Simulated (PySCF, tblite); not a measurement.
# C5H6BNS: geometry, infrared bands and NMR shifts

What infrared bands and NMR shifts should C5H6BNS (`C#CB(CC#N)SC`) show?

Programs: tblite 0.8.0 and PySCF 2.14.0, with density-fitted response routines of our own. Each step states its level of theory. These are calculated values for one molecule in the gas phase, unless marked as measured. Atoms are numbered from 0 throughout.

## Step 1: Starting geometry

14 atoms, charge 0, multiplicity 1; geometry from: force field or distance geometry start.

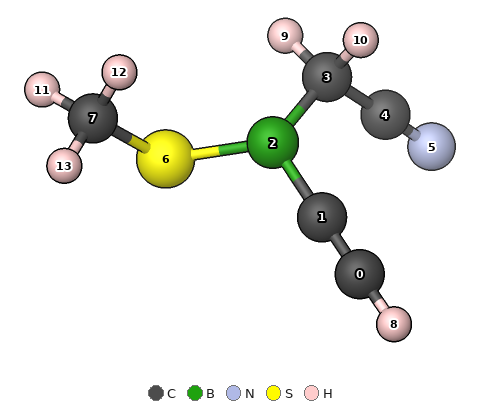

As it starts; carbon dark grey, boron green, nitrogen light blue, sulfur yellow, hydrogen pink, atoms numbered.

## Step 2: Relaxing the molecule with GFN2-xTB

What the job is given:

```
{"job": {"kind": "relax", "xc": "GFN2-xTB", "basis": "xTB"}, "charge": 0, "multiplicity": 1}
C     -1.480900     2.068300     1.457100
C     -0.928100     1.172500     0.874000
B     -0.182300     0.000200     0.160900
C     -1.119500    -1.273000    -0.104600
C     -2.449700    -0.887000    -0.546800
N     -3.515200    -0.550400    -0.920900
S      1.131400     0.424000    -1.137900
C      2.797500     0.055300    -0.529100
H     -1.990200     2.853300     1.964200
H     -0.601100    -1.922900    -0.850700
H     -1.219000    -1.858000     0.850600
H      3.405300    -0.374700    -1.371800
H      2.800100    -0.672700     0.315800
H      3.351100     0.964600    -0.183000
```

Started as:

```
> OMP_NUM_THREADS=1 python probes_run.py task.json out
```

One launch serves the whole session: the jobs run in the order shown.

Standard output:

```text
step      E/eV     max force
  0    -571.97262    4.157
  1    -571.74300   13.262
  2    -572.23149    1.440
  3    -572.23336    3.607
  4    -572.30640    0.567
  5    -572.32863    0.357
  6    -572.34133    0.379
  7    -572.34874    0.311
  8    -572.35782    0.311
  9    -572.36754    0.289
 10    -572.37728    0.308
 11    -572.38623    0.268
 12    -572.39691    0.318
 13    -572.41210    0.504
 14    -572.43265    0.589
 15    -572.45436    0.443
 16    -572.47094    0.352
 17    -572.48456    0.408
 18    -572.50077    0.502
 19    -572.51506    0.359
 20    -572.52547    0.256
 21    -572.53498    0.257
 22    -572.54609    0.353
 23    -572.56000    0.447
 24    -572.57592    0.427
 25    -572.59250    0.314
 26    -572.60906    0.343
 27    -572.62690    0.515
 28    -572.64415    0.826
 29    -572.67292    0.559
 30    -572.70133    0.446
 31    -572.72650    0.491
 32    -572.75581    0.657
 33    -572.79577    0.897
 34    -572.82761    0.951
 35    -572.87281    0.479
 36    -572.88995    0.434
 37    -572.92350    0.677
 38    -572.94283    0.405
 39    -572.96205    0.330
 40    -572.97927    0.364
 41    -572.99753    0.338
 42    -573.02798    0.420
 43    -573.05358    0.415
 44    -573.07427    0.434
 45    -573.09225    0.341
 46    -573.11261    0.446
 47    -573.12798    0.336
 48    -573.14993    0.369
 49    -573.16484    0.317
 50    -573.17331    0.226
 51    -573.17996    0.252
 52    -573.18654    0.287
 53    -573.19395    0.217
 54    -573.19974    0.186
 55    -573.20552    0.215
 56    -573.21006    0.230
 57    -573.21429    0.169
 58    -573.21760    0.131
 59    -573.21994    0.137
 60    -573.22184    0.135
 61    -573.22395    0.154
 62    -573.22683    0.099
 63    -573.22963    0.125
 64    -573.23187    0.193
 65    -573.23393    0.198
 66    -573.23594    0.155
 67    -573.23774    0.125
 68    -573.23878    0.079
 69    -573.23946    0.056
 70    -573.23988    0.068
 71    -573.24024    0.053
 72    -573.24059    0.088
 73    -573.24098    0.057
 74    -573.24142    0.052
 75    -573.24182    0.054
 76    -573.24222    0.067
 77    -573.24267    0.083
 78    -573.24329    0.115
 79    -573.24407    0.135
 80    -573.24478    0.122
 81    -573.24518    0.088
 82    -573.24537    0.059
 83    -573.24553    0.039
 84    -573.24571    0.040
 85    -573.24589    0.036
 86    -573.24603    0.048
 87    -573.24611    0.019
 88    -573.24616    0.018
 89    -573.24622    0.018
 90    -573.24629    0.022
 91    -573.24637    0.040
 92    -573.24645    0.041
 93    -573.24653    0.036
 94    -573.24663    0.038
 95    -573.24676    0.036
 96    -573.24693    0.042
 97    -573.24710    0.055
 98    -573.24723    0.053
 99    -573.24732    0.040
100    -573.24740    0.024
101    -573.24748    0.024
102    -573.24756    0.030
103    -573.24765    0.034
104    -573.24774    0.037
105    -573.24781    0.018
106    -573.24785    0.013
107    -573.24788    0.018
108    -573.24789    0.011
109    -573.24791    0.014
110    -573.24794    0.020
111    -573.24798    0.025
112    -573.24804    0.041
113    -573.24816    0.057
114    -573.24835    0.066
115    -573.24864    0.058
116    -573.24900    0.059
117    -573.24941    0.063
118    -573.24974    0.082
119    -573.25011    0.125
120    -573.25070    0.108
121    -573.25157    0.080
122    -573.25198    0.035
123    -573.25210    0.104
124    -573.25230    0.036
125    -573.25241    0.024
126    -573.25246    0.029
127    -573.25254    0.037
128    -573.25264    0.036
129    -573.25275    0.027
130    -573.25280    0.016
131    -573.25284    0.012
132    -573.25286    0.012
133    -573.25287    0.017
134    -573.25289    0.012
135    -573.25291    0.008
```

Along the way: (not every step is listed) (the energy doesn't fall at every step)

```
step  energy from step 0 (eV)  largest force (eV/Å)
   0                   0.0000                4.1571
   1                   0.2296               13.2618
   2                  -0.2589                1.4401
   3                  -0.2607                3.6069
   4                  -0.3338                0.5675
   5                  -0.3560                0.3573
   6                  -0.3687                0.3789
   7                  -0.3761                0.3108
   8                  -0.3852                0.3112
  20                  -0.5529                0.2559
  32                  -0.7832                0.6573
  44                  -1.1016                0.4336
  56                  -1.2374                0.2299
  68                  -1.2662                0.0786
  80                  -1.2722                0.1223
  92                  -1.2738                0.0411
 104                  -1.2751                0.0374
 116                  -1.2764                0.0592
 128                  -1.2800                0.0359
 130                  -1.2802                0.0158
 131                  -1.2802                0.0124
 132                  -1.2802                0.0124
 133                  -1.2803                0.0165
 134                  -1.2803                0.0121
 135                  -1.2803                0.0083
```

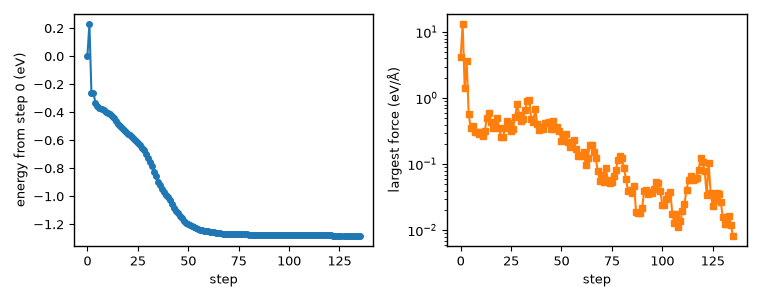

Energy and force, step by step.

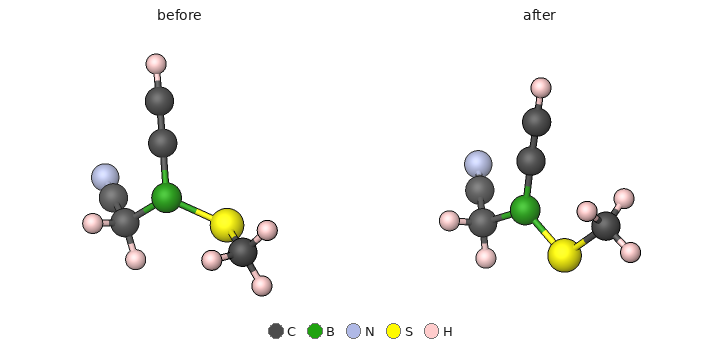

The geometry before (left) and after (right).

Close pairs (by a distance rule), those that changed most:

```csv
bond,before (Å),after (Å),change (Å)
B2–S6,1.895,1.774,-0.121
C1–B2,1.562,1.502,-0.060
C7–H11,1.124,1.085,-0.039
C4–N5,1.178,1.144,-0.034
C7–H13,1.119,1.085,-0.034
C7–H12,1.115,1.085,-0.030
C3–H10,1.125,1.095,-0.029
C3–H9,1.117,1.093,-0.024
```

The final coordinates are the input of the step that follows.

## Step 3: Infrared spectrum with GFN2-xTB

What the job is given:

```
{"job": {"kind": "ir", "xc": "GFN2-xTB", "basis": "xTB"}, "charge": 0, "multiplicity": 1}
C     -0.440495     1.714353     1.506320
C     -0.339569     0.738751     0.805570
B     -0.177762    -0.462967    -0.080937
C     -1.397637    -1.472602    -0.319101
C     -2.589653    -0.766599    -0.701545
N     -3.526901    -0.190427    -1.014633
S      1.368962    -0.819384    -0.873421
C      2.452772     0.540001    -0.319802
H     -0.550926     2.560610     2.120405
H     -1.173277    -2.213122    -1.091404
H     -1.622514    -2.011631     0.607224
H      3.430915     0.362183    -0.754453
H      2.514713     0.535393     0.763628
H      2.050695     1.484970    -0.670018
```

Standard output:

```text
mode    cm-1     km/mol
  1      18.7      4.43
  2      73.7      3.62
  3      78.3      0.87
  4     106.9      2.14
  5     120.2      3.60
  6     181.0      3.43
  7     219.1      1.10
  8     263.7      0.46
  9     374.9      4.60
 10     402.9      5.35
 11     425.4      5.77
 12     479.4      9.73
 13     618.9     11.54
 14     670.5     16.64
 15     690.0     24.74
 16     727.9      7.19
 17     782.9     30.53
 18     944.7     16.31
 19     948.4     83.99
 20     962.8     13.56
 21    1012.5     70.65
 22    1072.1      4.73
 23    1140.4     93.05
 24    1212.1     91.20
 25    1321.9      1.80
 26    1408.8      9.04
 27    1443.6      5.66
 28    1448.4      6.95
 29    2195.8     33.18
 30    2406.3    291.17
 31    2941.0      8.29
 32    2970.1     14.06
 33    3043.6      1.84
 34    3050.8      5.26
 35    3062.3      2.58
 36    3369.3      0.25
```

Which atoms move in the most intense modes:

```csv
cm⁻¹,km/mol,atoms
690,24.7,"H8 76 %, C0 16 %"
783,30.5,"C3 29 %, H9 27 %, H10 22 %"
948,84.0,"B2 44 %, C3 16 %"
1012,70.7,"C3 29 %, H9 22 %, N5 15 %, B2 15 %"
1140,93.0,"B2 64 %, C3 14 %"
1212,91.2,"H9 47 %, C3 31 %, H10 12 %"
2196,33.2,"C1 57 %, C0 33 %"
2406,291.2,"C4 60 %, N5 39 %"
```

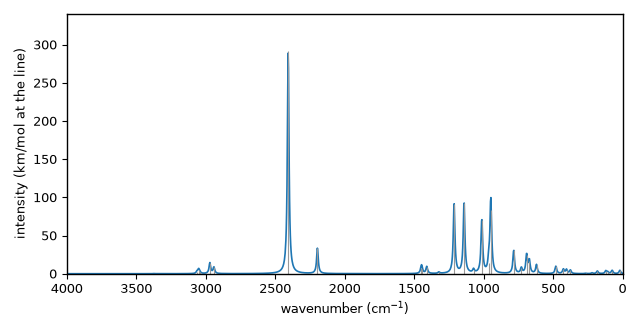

The infrared spectrum from these modes, unscaled. Lines are broadened to a width of 14 cm⁻¹ (Lorentzian).

## Step 4: Shielding tensors: PBE0/pcSseg-1

Same as in step 3 but for these lines:

```diff
@@ -1,2 +1,2 @@
-{"job": {"kind": "ir", "xc": "GFN2-xTB", "basis": "xTB"}, "charge": 0, "multiplicity": 1}
+{"job": {"kind": "nmr", "xc": "PBE0", "basis": "pcSseg-1"}, "charge": 0, "multiplicity": 1}
 C     -0.440495     1.714353     1.506320
```

With the program's defaults for keys left out, this is: GIAO PBE0/pcSseg-1 NMR shielding, non-relativistic, gas phase.

Standard output:

```text
coarse grid: 12928 points
cycle   1  E = -671.2567916669  dE =  1.003e+00  |g| = 5.100e-01  |ddm| = 3.589e+00
cycle   2  E = -671.1349150494  dE =  1.219e-01  |g| = 9.126e-01  |ddm| = 1.308e+00
cycle   3  E = -671.3181900350  dE = -1.833e-01  |g| = 1.691e-01  |ddm| = 7.941e-01
cycle   4  E = -671.3243293494  dE = -6.139e-03  |g| = 4.869e-02  |ddm| = 1.507e-01
cycle   5  E = -671.3246181152  dE = -2.888e-04  |g| = 3.374e-02  |ddm| = 5.594e-02
cycle   6  E = -671.3248941620  dE = -2.760e-04  |g| = 5.974e-03  |ddm| = 2.476e-02
cycle   7  E = -671.3249043948  dE = -1.023e-05  |g| = 1.610e-03  |ddm| = 7.764e-03
cycle   8  E = -671.3249049837  dE = -5.888e-07  |g| = 3.687e-04  |ddm| = 1.945e-03
final grid: 122224 points
cycle   9  E = -671.3730489614  dE = -3.106e-05  |g| = 7.997e-03  |ddm| = 3.478e-02
cycle  10  E = -671.3730396390  dE =  9.322e-06  |g| = 9.881e-03  |ddm| = 1.692e-02
cycle  11  E = -671.3730650895  dE = -2.545e-05  |g| = 1.253e-03  |ddm| = 1.050e-02
cycle  12  E = -671.3730654180  dE = -3.285e-07  |g| = 5.363e-04  |ddm| = 1.274e-03
cycle  13  E = -671.3730654875  dE = -6.949e-08  |g| = 1.425e-04  |ddm| = 4.842e-04
cycle  14  E = -671.3730654922  dE = -4.693e-09  |g| = 4.200e-05  |ddm| = 1.327e-04
cycle  15  E = -671.3730654925  dE = -3.074e-10  |g| = 2.316e-05  |ddm| = 4.437e-05
converged SCF energy = -671.3730654925

GIAO shielding tensors (ppm)
atom      isotropic    diamagn.    paramagn.     s11        s22        s33       span
  0 C       57.349     262.641    -205.292      7.495     11.496    153.056    145.561
  1 C       96.129     259.143    -163.014     -3.669     -2.390    294.446    298.115
  2 B       45.058     193.480    -148.423    -18.317     39.182    114.307    132.624
  3 C      174.038     251.112     -77.074    158.225    176.459    187.429     29.204
  4 C       65.574     259.049    -193.475    -51.163    -43.663    291.547    342.710
  5 N      -29.679     339.407    -369.086   -201.818   -191.507    304.288    506.106
  6 S      399.188    1058.614    -659.426     73.450    524.116    599.997    526.547
  7 C      165.765     251.032     -85.266    153.189    159.494    184.614     31.425
  8 H       27.384      34.198      -6.813     24.075     25.074     33.003      8.928
  9 H       29.402      27.632       1.770     24.677     29.731     33.797      9.121
 10 H       29.553      27.070       2.483     25.458     27.839     35.363      9.905
 11 H       29.467      28.523       0.944     24.088     26.937     37.378     13.291
 12 H       29.038      30.473      -1.434     24.505     27.460     35.150     10.645
 13 H       28.984      30.810      -1.826     24.505     27.317     35.130     10.625
```

Wall time 44 s (1 thread of Arm Neoverse N1, shared host); peak memory 0.77 GiB.

The references, computed at this level on geometries of the same kind, shield at (ppm): ¹H TMS 31.72, ¹³C TMS 186.9, ¹⁵N NH3 267.7, ¹¹B BF3·OEt2 100.1, ³³S CS2 504. Their shielding less the atom's gives the shift. The references are single molecules in the gas phase, so shifts against H2O, NH3, PH3, H3PO4 or CFCl3 are not on the usual liquid scales and can be off by tens of ppm. Atoms listed in one row are averaged.

```csv
atoms,environment,σ (ppm),δ (ppm),δ scaled to CDCl3
C0,terminal alkyne carbon,57.3,129.6,124.6
C4,nitrile carbon,65.6,121.4,116.5
C1,alkyne carbon,96.1,90.8,86.7
C7,methyl carbon bonded to S,165.8,21.2,14.3
C3,"sp3 CH2 bonded to B, α to a nitrile",174.0,12.9,10.7
H8,hydrogen on a terminal alkyne carbon,27.38,4.33,4.19
"H11, H12, H13",hydrogen on a methyl carbon bonded to S,29.16,2.55,2.51
"H9, H10","hydrogen on an sp3 CH2 bonded to B, α to a nitrile",29.48,2.24,2.22
B2,"boron bonded to 2 C, S",45.1,55.0,–
N5,nitrile nitrogen,-29.7,297.4,–
S6,"sulfur bonded to C, B",399,105,–
```

The scaled column applies a straight-line fit of computed shieldings to shifts measured in CDCl3, with any fitted terms for Cl, Br or S neighbours (root-mean-square error 0.16 ppm for H, 1.9 ppm for C).

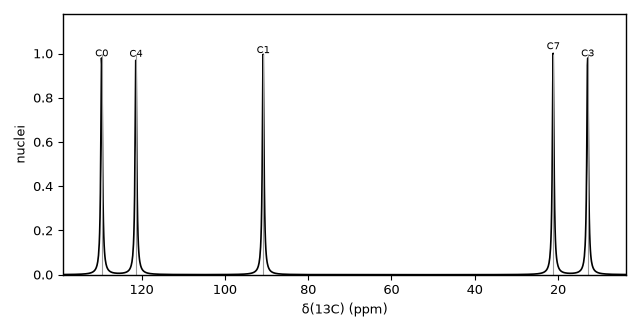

¹³C lines at the computed shifts, without couplings. Lines are broadened to a width of 0.47 ppm (Lorentzian).

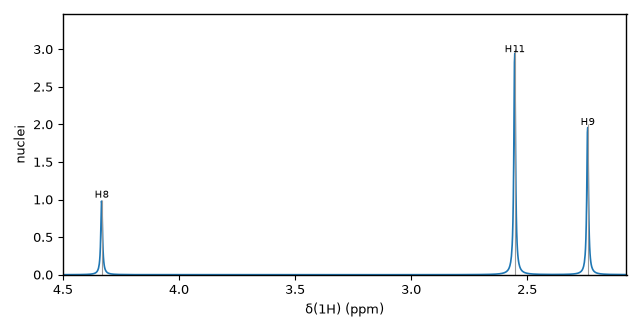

¹H lines at the computed shifts, without couplings. Lines are broadened to a width of 0.01 ppm (Lorentzian).

Charges from the same density, by scheme (e):

| atoms | Mulliken | IAO | Hirshfeld | ESP fit |
| --- | --- | --- | --- | --- |
| C0 | -0.22 | -0.16 | -0.05 | -0.33 |
| C1 | -0.09 | -0.14 | -0.11 | -0.12 |
| B2 | 0.56 | 0.07 | 0.13 | 0.54 |
| C3 | -0.41 | -0.43 | -0.11 | -0.95 |
| C4 | 0.02 | 0.15 | 0.08 | 0.59 |
| N5 | -0.25 | -0.26 | -0.24 | -0.53 |
| S6 | -0.15 | 0.17 | 0.02 | -0.20 |
| C7 | -0.37 | -0.50 | -0.11 | -0.27 |

ESP fit charges:

C0 -0.33; C1 -0.12; B2 0.54; C3 -0.95; C4 0.59; N5 -0.53; S6 -0.20; C7 -0.27; H8 0.30; H9 0.29; H10 0.29; H11 0.17; H12 0.11; H13 0.12

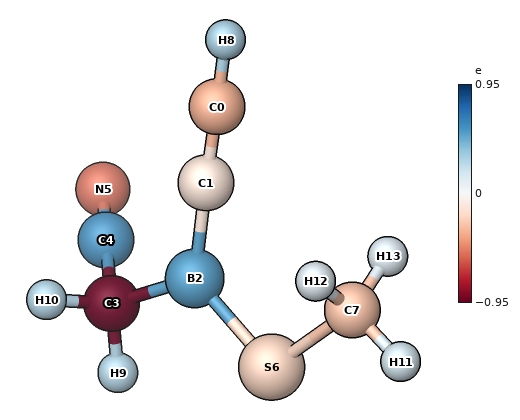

ESP fit charges, as colours on the atoms.

Mayer bond orders: C0–C1 2.51, C1–B2 1.05, B2–C3 0.88, C3–C4 1.05, C4–N5 3.05, B2–S6 1.24, S6–C7 1.00.

## Step 5: Summary of results

```
                                                              quantity                               value
                             strongest single infrared mode (GFN2-xTB)               2406 cm⁻¹, 291 km/mol
                                          zero-point energy (GFN2-xTB)                       60.3 kcal/mol
                                ¹³C shifts against TMS (PBE0/pcSseg-1)  129.6, 121.4, 90.8, 21.2, 12.9 ppm
¹H shifts against TMS (PBE0/pcSseg-1, means over atoms taken as alike)                4.33, 2.55, 2.24 ppm
                           ¹¹B shifts against BF3·OEt2 (PBE0/pcSseg-1)                            55.0 ppm
                                ¹⁵N shifts against NH3 (PBE0/pcSseg-1)                           297.4 ppm
                                ³³S shifts against CS2 (PBE0/pcSseg-1)                             105 ppm
```

The optimisation took 135 steps and gained 1.280 eV; among the close pairs (by a distance rule), B2–S6 changed most, from 1.895 to 1.774 Å. No mode is imaginary among the 36: a minimum at this level. The strongest single mode, at 2406 cm⁻¹, moves mainly C4 and N5. Unscaled tight-binding wavenumbers are off by several per cent, some by more. Its intensities can rank the bands wrongly.
